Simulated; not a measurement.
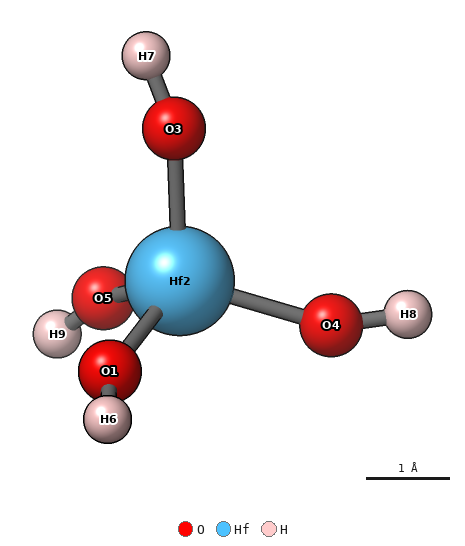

**Figure 1.** The structure as given in the input (ball-and-stick view, seen at a tilt; atoms are numbered from 1 in the order of the input). Sticks mark near contacts.

## Single-point calculation, with input and output: HfH4O4

- system: HfH4O4
- method: HSE06/CRENBL, RKS, dispersion D3(BJ)-ATM, core potentials CRENBL

The geometry comes from this level: PBE0-D4/def2-TZVP.

## Input file
```yaml
crystal:
  periodic: [false, false, false]
  atoms:
    - {symbol: O, position_ang: [-0.465480, 0.093230, 1.875660]}
    - {symbol: Hf, position_ang: [-0.000030, -0.000030, -0.000040]}
    - {symbol: O, position_ang: [1.882280, 0.386640, -0.225910]}
    - {symbol: O, position_ang: [-0.373310, -1.778130, -0.665360]}
    - {symbol: O, position_ang: [-1.043620, 1.298150, -0.984570]}
    - {symbol: H, position_ang: [-0.650000, -0.255480, 2.740830]}
    - {symbol: H, position_ang: [2.637200, 0.928630, -0.427210]}
    - {symbol: H, position_ang: [-0.213580, -2.562040, -1.179310]}
    - {symbol: H, position_ang: [-1.773460, 1.889040, -1.134080]}
basis:
  gaussian:
    orbitals: CRENBL.json
    fitting: {mean_field: x2c-jfit}
hamiltonian:
  xc: {name: HSE06}
  dispersion: d3bjatm
output: {orbitals: {seedname: orbitals}}
```

Run as:
```bash
dft run run.yaml --threads 1 --pin off --max-ram 3480MiB --events-out events.jsonl --progress --plain --runs-dir runs
```

## Output
```
Functional definition: HSE06
  name "HSE06"
  parameter a = 0.25
  parameter omega = 0.11/bohr
  exchange = pbe_x - a*pbe_x_sr(omega) + a*exact_x_sr(omega)
  correlation = pbe_c
464 factors; integrals over basis functions are off by at most 3.0e1 eV
464 factors; integrals over basis functions are off by at most 1.9e-7 eV
mean field evaluation 1: about -3119.9303 eV, gradient 1.1e2 eV
mean field evaluation 2: about -3062.2236 eV, gradient 2.0e2 eV
mean field evaluation 4: about -3139.0954 eV, gradient 4.9e0 eV
mean field evaluation 8: about -3139.1653 eV, gradient 2.2e-2 eV
mean field -3139.16531995 eV, -115.3621977056 hartree, gradient 5.0e-5 eV, S^2 0.000000; 0 other end points of the search recorded, 0 dependent functions left out
reference -3139.16537410 eV, -115.3621996955 hartree; 20, 20 occupied and 100, 100 virtual orbitals, 464 factors
Total energy: -3139.27028980 eV, -115.3660552762 hartree
```

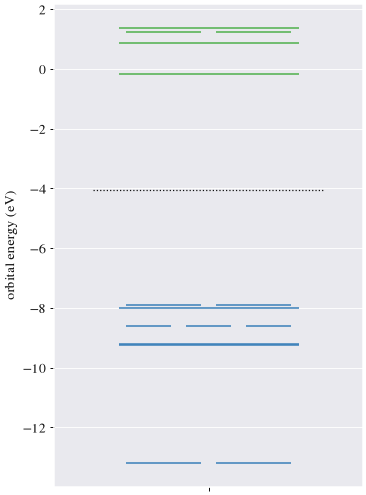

**Figure 2.** Orbital energies near the frontier; the dotted line parts filled from empty levels, and levels within 0.02 eV of each other stand side by side. Highest filled −7.92 eV, lowest empty −0.18 eV, 7.74 eV apart.

## Summary

| quantity | value |
| --- | --- |
| outcome | converged |
| total energy | −115.366055 hartree |
| SCF energy | −115.362200 hartree |
| dispersion energy | −0.003856 hartree |
| basis functions | 120 |
| SCF solution under orbital rotations | stable |
| HOMO | −7.92 eV |
| LUMO | −0.18 eV |
| hardware | 1 thread of Arm Neoverse V1, 112 GiB of memory available, shared host |
| wall time | 3.9 s |
| peak memory | 0.3 GiB |
